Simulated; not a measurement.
# SiC/Be2C/Mg: a contact from a semiconductor to a metal, part 2 of 5

Aim: where the metal's Fermi level sits in the semiconductor's gap in SiC/Be2C/Mg, and what the stack passes. The semiconductor is SiC zinc blende(111), undoped, with its far face capped by hydrogen, and the metal is Mg hcp(0001), with Be2C fluorite(111) between them (whole trilayers). After relaxation the nearest pair at the metal is Mg–Be at 2.93 Å, at a slant. The common net has a side of 3.062 Å, which strains the semiconductor by -1.1 %, the layer between by +0.0 % and the metal by -4.0 %, against typed lattice constants near PBE's. The first steps treat the bulk crystals alone.

PBE DFT, plane waves, PAW files (the session's first sound run).

So far: The structure; The strained electrode, 6 atoms, electrode SiC zinc blende(111).

### Step 3. Layer spacing of the electrode, 2 atoms, electrode Mg hcp(0001)

System of this step: Mg. It takes space group P6_3/mmc (No. 194, hexagonal). The conventional cell has a = 3.062 Å, b = 3.062 Å, c = 5.336 Å, α = 90.00°, β = 90.00°, γ = 120.00°. Nearest to Mg lie 12 Mg at 3.06 to 3.20 Å.

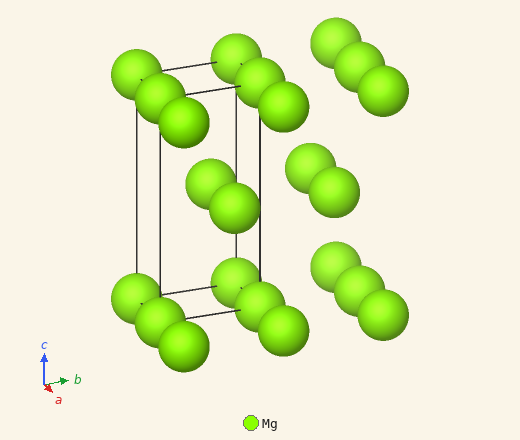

The cell of this step (magnesium green). 2×2×1 cells are drawn. Some periodic images of atoms are drawn too.

The electrode is held to the junction's net and relaxed along the normal; its spacing is used for the ideal lead layers.

Contents of input.yaml:

```yaml
crystal:
  lattice:
    - [3.062, 0.0, 0.0]
    - [-1.531, 2.6517697864, 0.0]
    - [0.0, 0.0, 5.3357755486]
  atoms:
    - { symbol: Mg, position: [0.0, 0.0, 0.0] }
    - { symbol: Mg, position: [0.3333333333, 0.6666666667, 0.5] }
kpoints:
  mp_grid: { grid: [12, 12, 6] }
scf:
  occupations: { method: fermi_dirac, width: 0.1 }
  max_iter: 150
hamiltonian:
  xc: pbe
relax:
  f_tol: 0.01
  max_steps: 40
  cell: { fix: [a, b, angles] }
```

On the command line:

```bash
> dft run input.yaml --threads 4 --pin off --max-ram 10240MiB --backend cpu --events-out ev --progress --plain --runs-dir out
```

Numbers of over 12 decimals in the logs are rounded to 6 here.

What it wrote:

```text
[...]
Crystal: 2 atoms, lattice volume = 43.325 Å³
Basis set: ecut = 420 eV, 845 PW (Γ), exchange–correlation on 48×48×72 points (8 copies of the dense FFT grid, shifted against one another)
Bands: 14, of which v1, the nominal top of the filled ones, is band 10 counted from 1 (9 counted from 0)
Symmetry: 24 space group operations
[...]
k-points: 76 of 864
[...]
SCF iter   1: F=—  HF=-3847.564767 eV  |F-HF|=—  |Δ(HF+E_count)|=         —  Δρ=7.23e-4  dr2=2.49e-4  ethr=1.77e-3  ⟨swp⟩=5.1  Hψ=5342  notcnv=0
[...]
SCF iter   6: F=-3847.564529 eV  HF=-3847.564529 eV  |F-HF|=3.94e-9  |Δ(HF+E_count)|=   2.46e-8  Δρ=6.00e-6  dr2=1.54e-8  ethr=5.00e-10  ⟨swp⟩=4.0  Hψ=3082  notcnv=0
SCF 1 converged in 6 iterations: F = -3847.564529 eV  dr2 = 1.54e-8
[...]
relax step   1: F+E_penalty+E_count = -3847.56452864 eV  Δ(F+E_penalty+E_count) = +0.000e0 eV  max|allowed force component| = 6.708e-17 eV/Å  Δτ_max = 0.0000 Å  P = +2.705 GPa  Ω = 43.325 Å³  fix = [a, b, alpha, beta, gamma]  reactions: a +4.257, b +4.257 GPa  (6 SCF iters, dr2 threshold 1.00e-7 eV, accepted)
Crystal: 2 atoms, lattice volume = 43.158 Å³
[...]
SCF iter   3: F=-3847.564862 eV  HF=-3847.564862 eV  |F-HF|=2.68e-8  |Δ(HF+E_count)|=   1.11e-6  Δρ=1.07e-5  dr2=5.60e-8  ethr=1.00e-9  ⟨swp⟩=4.0  Hψ=4102  notcnv=0
SCF 2 converged in 3 iterations: F = -3847.564862 eV  dr2 = 5.60e-8
relax step   2: F+E_penalty+E_count = -3847.56486169 eV  Δ(F+E_penalty+E_count) = -3.331e-4 eV  max|allowed force component| = 7.401e-17 eV/Å  Δτ_max = 0.0000 Å  P = +2.849 GPa  Ω = 43.158 Å³  energy of the carried Pulay correction = +3.646e-6 eV  fix = [a, b, alpha, beta, gamma]  reactions: a +4.391, b +4.391 GPa  (3 SCF iters, dr2 threshold 2.00e-7 eV, accepted)
Crystal: 2 atoms, lattice volume = 42.920 Å³
[...]
SCF iter   4: F=-3847.565039 eV  HF=-3847.565039 eV  |F-HF|=2.06e-9  |Δ(HF+E_count)|=   6.65e-8  Δρ=2.41e-6  dr2=2.43e-9  ethr=6.83e-10  ⟨swp⟩=4.0  Hψ=3080  notcnv=0
SCF 3 converged in 4 iterations: F = -3847.565039 eV  dr2 = 2.43e-9
relax step   3: F+E_penalty+E_count = -3847.56503941 eV  Δ(F+E_penalty+E_count) = -1.777e-4 eV  max|allowed force component| = 4.857e-17 eV/Å  Δτ_max = 0.0000 Å  P = +3.059 GPa  Ω = 42.920 Å³  energy of the carried Pulay correction = +8.856e-6 eV  fix = [a, b, alpha, beta, gamma]  reactions: a +4.587, b +4.587 GPa  (4 SCF iters, dr2 threshold 1.37e-7 eV, accepted)
[...]
SCF iter   5: F=-3847.565030 eV  HF=-3847.565030 eV  |F-HF|=0.00e0  |Δ(HF+E_count)|=  3.64e-12  Δρ=3.86e-8  dr2=6.73e-13  ethr=1.00e-12  ⟨swp⟩=5.0  Hψ=3882  notcnv=0
SCF 4 converged in 5 iterations: F = -3847.565030 eV  dr2 = 6.73e-13
relax step   4: F+E_penalty+E_count = -3847.56503026 eV  Δ(F+E_penalty+E_count) = +9.149e-6 eV  max|allowed force component| = 4.626e-17 eV/Å  Δτ_max = 0.0000 Å  P = +3.059 GPa  Ω = 42.920 Å³  fix = [a, b, alpha, beta, gamma]  reactions: a +4.587, b +4.587 GPa  stress off target by 3.02e-3 GPa on what of the cell is left free  SCF on the basis re-selected at this cell (its energy is not comparable with the rows above)  (5 SCF iters)
[...]
SCF converged after 5 iterations
Free energy (F): -3847.565030 eV
[...]
Internal energy: -3847.532632 eV  (E = F + TS)
E sigma→0 (E₀):  -3847.548831 eV
Entropy (-TS):   -0.032398 eV (-16.199 meV/atom)
Fermi energy:    6.225153 eV
[...]
--- Stress (GPa, compression-positive) ---
        4.587452      -0.000000       0.000000
        0.000000       4.587452      -0.000000
        0.000000      -0.000000       0.003016
  P = ⅓ Tr σ = 3.0593 GPa (30.593 kbar)
--- Relaxed structure (3 steps of the walk, 3 accepted, 1 SCFs on fresh bases) ---
[...]
cell:  # Å, volume = 42.9201 Å³
    - [3.062000, 0, 0]
    - [-1.531000, 2.651770, 0]
    - [0, 0, 5.285908]
  atoms:
    - { symbol: Mg, position: [9.251858539620026e-18, -5.0885221963063406e-17, 0] }
    - { symbol: Mg, position: [0.333333, 0.666667, 0.500000] }
```

The job ended after 2 s (4 threads of Arm Neoverse V1, shared host; peak memory 0.32 GiB; 7.1 s of CPU time).

The steps of the relaxation:

| step | energy less that of the first step (eV) | largest force component (eV/Å) | pressure (GPa) | volume (Å³) |
| --- | --- | --- | --- | --- |
| 1 | 0.0000 | 0.0000 | 2.71 | 43.33 |
| 2 | -0.0003 | 0.0000 | 2.85 | 43.16 |
| 3 | -0.0005 | 0.0000 | 3.06 | 42.92 |
| 4* | -0.0005 | 0.0000 | 3.06 | 42.92 |

Relaxation steps marked * repeat the geometry before them on a plane-wave basis chosen anew for their cell, so energy and pressure can jump there.

The run keeps the 24 symmetry operations that it works with, so distortions that break them were not tested.

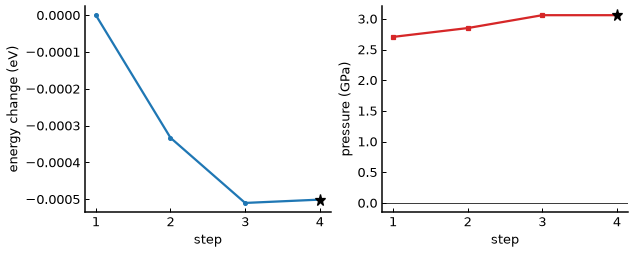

Energy and pressure along the relaxation. Stars mark steps on a basis chosen anew.

| conventional cell, symmetrised | before | after | change |
| --- | --- | --- | --- |
| a (Å) | 3.062 | 3.062 | +0.0 % |
| b (Å) | 3.062 | 3.062 | +0.0 % |
| c (Å) | 5.336 | 5.286 | -0.9 % |
| volume (Å³/atom) | 21.66 | 21.46 | -0.9 % |

Final coordinates:

```xyz
2
Lattice="3.0620 0.0000 0.0000 -1.5310 2.6518 0.0000 0.0000 0.0000 5.2859" Properties=species:S:1:pos:R:3 pbc="T T T"
Mg    0.0000    0.0000    0.0000
Mg    0.0000    1.7678    2.6430
```

This step gave:

```
free energy  : -3847.5650 eV
Fermi energy : 6.225 eV
pressure     : 3.059 GPa
```

The cell shrank by 0.9 % in volume.

### Step 4. Relaxing the interfaces

System of this step: SiC/Be2C/Mg. The cell holds 21 atoms: 6 C, 3 Si, 6 Be, 5 Mg and 1 H. Cell: a = 3.062 Å, b = 3.062 Å, c = 41.479 Å, α = 90.0°, β = 90.0°, γ = 120.0°. Vacuum lies along c.

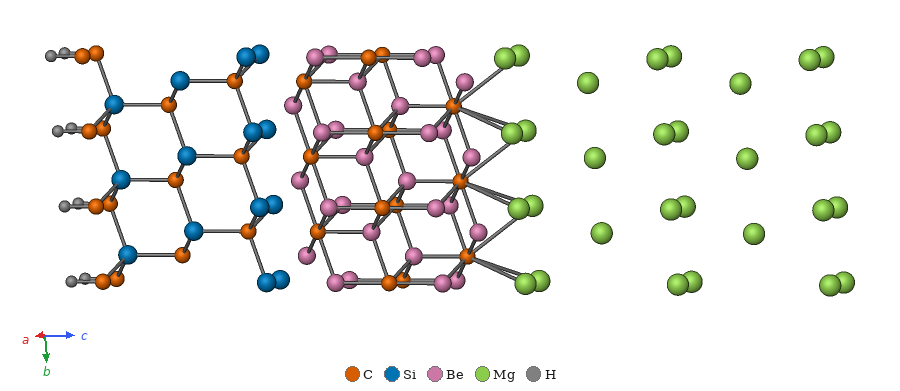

The cell of this step (carbon orange, silicon blue, beryllium pink, magnesium green, hydrogen grey). Bonds to atoms that aren't drawn are left out. 1×3×1 cells are drawn. Some periodic images of atoms are drawn too.

The bonds at the contact set its dipole, and with it the barrier heights, so the interface is relaxed first in a short slab. The dipole correction removes the field between the unlike outer faces.

Contents of input.yaml:

```yaml
crystal:
  lattice:
    - [3.062, 0.0, 0.0]
    - [-1.531, 2.6517697864, 0.0]
    - [0.0, 0.0, 41.4787060929]
  atoms:
    - { symbol: C, position: [0.0, 0.0, 0.1928700472] }
    - { symbol: Si, position: [0.33333333, 0.66666667, 0.2082325763] }
    - { symbol: C, position: [0.33333333, 0.66666667, 0.2543201639] }
    - { symbol: Si, position: [0.66666667, 0.33333333, 0.2696826931] }
    - { symbol: C, position: [0.66666667, 0.33333333, 0.3157702807] }
    - { symbol: Si, position: [0.0, 0.0, 0.3311328099] }
    - { symbol: Be, position: [0.33333333, 0.66666667, 0.3593423071] }
    - { symbol: C, position: [0.66666667, 0.33333333, 0.3744090533] }
    - { symbol: Be, position: [0.0, 0.0, 0.3894757996] }
    - { symbol: Be, position: [0.66666667, 0.33333333, 0.4196092921] }
    - { symbol: C, position: [0.0, 0.0, 0.4346760384] }
    - { symbol: Be, position: [0.33333333, 0.66666667, 0.4497427847] }
    - { symbol: Be, position: [0.0, 0.0, 0.4798762772] }
    - { symbol: C, position: [0.33333333, 0.66666667, 0.4949430234] }
    - { symbol: Be, position: [0.66666667, 0.33333333, 0.5100097697] }
    - { symbol: Mg, position: [0.0, 0.0, 0.5498521324] }
    - { symbol: Mg, position: [0.66666667, 0.33333333, 0.6141715875] }
    - { symbol: Mg, position: [0.0, 0.0, 0.6784910426] }
    - { symbol: Mg, position: [0.66666667, 0.33333333, 0.7428104977] }
    - { symbol: Mg, position: [0.0, 0.0, 0.8071299528] }
    - { symbol: H, position: [0.0, 0.0, 0.1663504157] }
kpoints:
  mp_grid: { grid: [8, 8, 1] }
scf:
  occupations: { method: fermi_dirac, width: 0.1 }
  max_iter: 150
hamiltonian:
  xc: pbe
efield:
  axis: 3
  dipole_correction: true
relax:
  f_tol: 0.04
  max_steps: 60
output:
  forces: true
```

What it wrote:

```text
[...]
Crystal: 21 atoms, lattice volume = 336.795 Å³
Basis set: ecut = 420 eV, 6547 PW (Γ), exchange–correlation on 48×48×576 points (8 copies of the dense FFT grid, shifted against one another)
Bands: 71, of which v1, the nominal top of the filled ones, is band 50 counted from 1 (49 counted from 0)
Symmetry: 6 space group operations
[...]
k-points: 10 of 64 (time reversal used)
[...]
SCF iter   1: F=—  HF=-13601.468672 eV  |F-HF|=—  |Δ(HF+E_count)|=         —  Δρ=7.35e-3  dr2=7.80e0  ethr=1.77e-3  p=-0.065 e·Å  D=-3.49e-2 V/Å  ΔV_dip=1.45 eV  dr2_dipole=4.24e0  V_vac-E_F(+/−)=3.65/2.20 eV  ⟨swp⟩=11.9  Hψ=4582  notcnv=0  defer=28
efield: sawtooth ramp at fractional position 0.9367 (placed from the atoms, in the widest stretch of the axis that holds none; the zero of the levels goes with the place), width 0.1000; the density the first Hamiltonian is built on has a dipole p = -0.065 e·Å; the dipole correction subtracts the counter field D = -3.49e-2 V/Å, which shifts the + side's vacuum level by +1.45 eV against the − side's; the planar-averaged density in the ramp window peaks in size at 1.3e-4 e/Å³
[...]
SCF iter   2: F=—  HF=-13601.825275 eV  |F-HF|=—  |Δ(HF+E_count)|=   3.57e-1  Δρ=1.41e-2  dr2=1.31e1  ethr=1.77e-3  p=0.101 e·Å  D=5.42e-2 V/Å  ΔV_dip=-2.25 eV  dr2_dipole=1.76e0  V_vac-E_F(+/−)=3.72/5.97 eV  ⟨swp⟩=3.4  Hψ=1141  notcnv=0  defer=85
[...]
SCF iter  14: F=-13601.269856 eV  HF=-13601.269861 eV  |F-HF|=5.31e-6  |Δ(HF+E_count)|=   4.10e-6  Δρ=5.10e-5  dr2=1.64e-5  ethr=4.04e-8  p=-0.025 e·Å  D=-1.32e-2 V/Å  ΔV_dip=0.55 eV  dr2_dipole=2.19e-7  V_vac-E_F(+/−)=3.75/3.21 eV  ⟨swp⟩=3.6  Hψ=2477  notcnv=0
WARN: efield: at this solve's end the planar-averaged density reaches 5.57e-5 e/Å³ inside the ramp window [0.9126, 0.0608] (bound 1e-5 e/Å³); the window's nearer edge stands 4.38 Å from this solve's nearest atom along the axis. Its work functions, free energy, forces, stress, dipole, levels and responses can be off, and this figure does not tell by how much. A short vacuum, a low `basis.ecutwfc` or `basis.ecutrho_ratio` and negative occupations (`scf.occupations.method`) can put density there. See the manual's quickstart, § The vacuum guard
SCF 1 converged in 14 iterations: F = -13601.269856 eV  dr2 = 1.64e-5
[...]
relax step   1: F+E_penalty+E_count = -13601.26985580 eV  Δ(F+E_penalty+E_count) = +0.000e0 eV  max|allowed force component| = 4.374e0 eV/Å  Δτ_max = 0.0000 Å  (14 SCF iters, dr2 threshold 4.00e-5 eV, accepted)
[...]
SCF iter   1: F=—  HF=-13603.434395 eV  |F-HF|=—  |Δ(HF+E_count)|=         —  Δρ=1.43e-2  dr2=2.67e0  ethr=2.70e-3  p=-0.025 e·Å  D=-1.32e-2 V/Å  ΔV_dip=0.55 eV  dr2_dipole=1.70e0  V_vac-E_F(+/−)=3.85/3.30 eV  ⟨swp⟩=1.0  Hψ=3110  notcnv=0  defer=76
efield: sawtooth ramp at fractional position 0.9367 (handed on by an earlier solve), width 0.1000; the density the first Hamiltonian is built on has a dipole p = -0.025 e·Å; the dipole correction subtracts the counter field D = -1.32e-2 V/Å, which shifts the + side's vacuum level by +0.55 eV against the − side's; the planar-averaged density in the ramp window peaks in size at 5.4e-5 e/Å³
[...]
SCF iter   2: F=—  HF=-13603.231155 eV  |F-HF|=—  |Δ(HF+E_count)|=   2.03e-1  Δρ=6.61e-3  dr2=4.41e-1  ethr=2.70e-3  p=-0.020 e·Å  D=-1.05e-2 V/Å  ΔV_dip=0.44 eV  dr2_dipole=1.17e-1  V_vac-E_F(+/−)=3.78/3.34 eV  ⟨swp⟩=2.6  Hψ=1014  notcnv=0  defer=76
[...]
SCF iter   7: F=-13603.160147 eV  HF=-13603.160154 eV  |F-HF|=6.36e-6  |Δ(HF+E_count)|=   3.28e-6  Δρ=3.18e-5  dr2=8.55e-6  ethr=1.01e-7  p=-0.027 e·Å  D=-1.43e-2 V/Å  ΔV_dip=0.59 eV  dr2_dipole=2.21e-7  V_vac-E_F(+/−)=3.75/3.16 eV  ⟨swp⟩=4.0  Hψ=2371  notcnv=0
[...]
SCF 2 converged in 7 iterations: F = -13603.160147 eV  dr2 = 8.55e-6
relax step   2: F+E_penalty+E_count = -13603.16014742 eV  Δ(F+E_penalty+E_count) = -1.890e0 eV  max|allowed force component| = 3.311e0 eV/Å  Δτ_max = 0.1946 Å  (7 SCF iters, dr2 threshold 1.00e-4 eV, accepted)
[...]
SCF iter   7: F=-13604.187303 eV  HF=-13604.187354 eV  |F-HF|=5.07e-5  |Δ(HF+E_count)|=   3.21e-6  Δρ=6.44e-5  dr2=4.36e-5  ethr=1.01e-7  p=-0.022 e·Å  D=-1.20e-2 V/Å  ΔV_dip=0.50 eV  dr2_dipole=1.21e-5  V_vac-E_F(+/−)=3.76/3.26 eV  ⟨swp⟩=4.0  Hψ=2443  notcnv=0
[...]
SCF 3 converged in 7 iterations: F = -13604.187303 eV  dr2 = 4.36e-5
relax step   3: F+E_penalty+E_count = -13604.18730302 eV  Δ(F+E_penalty+E_count) = -1.027e0 eV  max|allowed force component| = 1.433e0 eV/Å  Δτ_max = 0.1946 Å  (7 SCF iters, dr2 threshold 1.00e-4 eV, accepted)
[...]
relax step   4: F+E_penalty+E_count = -13604.58785440 eV  Δ(F+E_penalty+E_count) = -4.006e-1 eV  max|allowed force component| = 6.465e-1 eV/Å  Δτ_max = 0.1949 Å  (7 SCF iters, dr2 threshold 1.00e-4 eV, accepted)
[...]
relax step   5: F+E_penalty+E_count = -13604.76677306 eV  Δ(F+E_penalty+E_count) = -1.789e-1 eV  max|allowed force component| = 3.067e-1 eV/Å  Δτ_max = 0.2000 Å  (7 SCF iters, dr2 threshold 7.83e-5 eV, accepted)
[...]
relax step   6: F+E_penalty+E_count = -13604.84920021 eV  Δ(F+E_penalty+E_count) = -8.243e-2 eV  max|allowed force component| = 1.024e-1 eV/Å  Δτ_max = 0.2000 Å  (7 SCF iters, dr2 threshold 1.92e-5 eV, accepted)
[...]
relax step   7: F+E_penalty+E_count = -13604.87667452 eV  Δ(F+E_penalty+E_count) = -2.747e-2 eV  max|allowed force component| = 8.786e-2 eV/Å  Δτ_max = 0.2000 Å  (10 SCF iters, accepted)
[...]
relax step   8: F+E_penalty+E_count = -13604.87670860 eV  Δ(F+E_penalty+E_count) = -3.407e-5 eV  max|allowed force component| = 2.030e-1 eV/Å  Δτ_max = 0.1441 Å  (9 SCF iters, accepted)
[...]
relax step   9: F+E_penalty+E_count = -13604.88252527 eV  Δ(F+E_penalty+E_count) = -5.817e-3 eV  max|allowed force component| = 6.370e-2 eV/Å  Δτ_max = 0.0394 Å  (5 SCF iters, dr2 threshold 3.03e-5 eV, accepted)
SCF iter   1: F=—  HF=-13604.884629 eV  |F-HF|=—  |Δ(HF+E_count)|=         —  Δρ=1.41e-3  dr2=7.05e-3  ethr=7.01e-5  p=-0.035 e·Å  D=-1.87e-2 V/Å  ΔV_dip=0.78 eV  dr2_dipole=6.45e-4  V_vac-E_F(+/−)=3.78/3.01 eV  ⟨swp⟩=3.7  Hψ=1498  notcnv=0  defer=105
[...]
SCF iter   8: F=-13604.883111 eV  HF=-13604.883112 eV  |F-HF|=1.31e-7  |Δ(HF+E_count)|=   4.52e-8  Δρ=1.63e-6  dr2=8.46e-8  ethr=1.01e-10  p=-0.034 e·Å  D=-1.83e-2 V/Å  ΔV_dip=0.76 eV  dr2_dipole=5.53e-8  V_vac-E_F(+/−)=3.78/3.02 eV  ⟨swp⟩=3.3  Hψ=2430  notcnv=0
[...]
SCF 10 converged in 8 iterations: F = -13604.883111 eV  dr2 = 8.46e-8
relax step  10: F+E_penalty+E_count = -13604.88311138 eV  Δ(F+E_penalty+E_count) = -5.861e-4 eV  max|allowed force component| = 1.277e-2 eV/Å  Δτ_max = 0.0246 Å  (8 SCF iters, accepted)
SCF converged after 8 iterations
Free energy (F): -13604.883111 eV
[...]
Internal energy: -13604.762452 eV  (E = F + TS)
E sigma→0 (E₀):  -13604.822781 eV
Entropy (-TS):   -0.120660 eV (-5.746 meV/atom)
Fermi energy:    4.544181 eV
Dipole field:    D = -0.018551 V/Å  (p = -0.034529 e·Å, saw-weighted, corrected)
Work function:   Φ+ = 3.7830 eV (in doubt: plateau slope 3.8e-2 eV/Å)   Φ− = 3.0193 eV
Levels:          The Fermi level and band energies are counted from a zero that moves with the ramp; work functions are not
Vacuum region:   at the solve's end the planar-averaged density reaches 3.47e-4 e/Å³ inside the ramp window [0.9126, 0.0608] (bound 1e-5 e/Å³)
[...]
--- Forces (eV/Å), atoms counted from 1 ---
  atom   1  C      0.00000000    -0.00000000     0.00311499
  atom   2  Si     0.00000000     0.00000000     0.00103655
  atom   3  C      0.00000000    -0.00000000    -0.00281378
  atom   4  Si     0.00000000     0.00000000     0.00839638
  atom   5  C      0.00000000    -0.00000000    -0.01277360
  atom   6  Si     0.00000000     0.00000000     0.00950387
  atom   7  Be    -0.00000000    -0.00000000    -0.00281937
  atom   8  C     -0.00000000     0.00000000    -0.00692374
  atom   9  Be     0.00000000     0.00000000     0.00443939
  atom  10  Be     0.00000000    -0.00000000     0.00286211
  atom  11  C      0.00000000     0.00000000     0.00022151
  atom  12  Be     0.00000000     0.00000000     0.00327860
  atom  13  Be     0.00000000    -0.00000000     0.00159923
  atom  14  C      0.00000000    -0.00000000    -0.00987491
  atom  15  Be     0.00000000     0.00000000     0.00216869
  atom  16  Mg     0.00000000    -0.00000000    -0.00188656
  atom  17  Mg     0.00000000     0.00000000     0.00631386
  atom  18  Mg     0.00000000    -0.00000000    -0.00076896
  atom  19  Mg     0.00000000     0.00000000    -0.00091623
  atom  20  Mg     0.00000000    -0.00000000    -0.00054466
  atom  21  H     -0.00000000     0.00000000    -0.00364058
  max |Σ_I F_I| component: 2.72e-5 eV/Å
--- Relaxed structure (10 steps of the walk, 10 accepted, 0 SCFs on fresh bases) ---
  F+E_penalty+E_count = -13604.88311138 eV   max|allowed force component| = 1.277e-2 eV/Å
  atoms:
    - { symbol: C, position: [4.301042324126286e-18, -2.6433881514076192e-17, 0.172442] }
    - { symbol: Si, position: [0.333333, 0.666667, 0.187020] }
    - { symbol: C, position: [0.333333, 0.666667, 0.232702] }
    - { symbol: Si, position: [0.666667, 0.333333, 0.248127] }
    - { symbol: C, position: [0.666667, 0.333333, 0.293992] }
    - { symbol: Si, position: [1.4368958058006267e-18, -2.6433881514080928e-17, 0.309055] }
    - { symbol: Be, position: [0.333333, 0.666667, 0.365384] }
    - { symbol: C, position: [0.666667, 0.333333, 0.379521] }
    - { symbol: Be, position: [4.6448654132065e-17, -2.6433881514073788e-17, 0.393318] }
    - { symbol: Be, position: [0.666667, 0.333333, 0.425245] }
    - { symbol: C, position: [4.912246446696e-17, -2.6433881514074488e-17, 0.440058] }
    - { symbol: Be, position: [0.333333, 0.666667, 0.454734] }
    - { symbol: Be, position: [5.102004224699278e-17, -2.6433881514077465e-17, 0.486351] }
    - { symbol: C, position: [0.333333, 0.666667, 0.500802] }
    - { symbol: Be, position: [0.666667, 0.333333, 0.514248] }
    - { symbol: Mg, position: [7.59790577202285e-17, -2.6433881514074195e-17, 0.570699] }
    - { symbol: Mg, position: [0.666667, 0.333333, 0.635350] }
    - { symbol: Mg, position: [7.554340674604649e-17, -2.6433881514075733e-17, 0.699087] }
    - { symbol: Mg, position: [0.666667, 0.333333, 0.762091] }
    - { symbol: Mg, position: [7.405184977546487e-17, -2.6433881514075773e-17, 0.826867] }
    - { symbol: H, position: [4.098917169825287e-18, -2.6433881514076072e-17, 0.145806] }
```

Wall time 63 s (4 threads); peak memory 0.87 GiB; 4 min of CPU time.

(Continued in part 3 of 5.)

[Logs are printed without paths, hosts, clocks, repeated set-up lines and the standing remarks that a program may print on its own settings, such as how far it seeks lower states.]

[Hosts, paths, dates, database ids (printed as entryN), source tags and the programs' standing remarks are cut or masked in the printed files.]
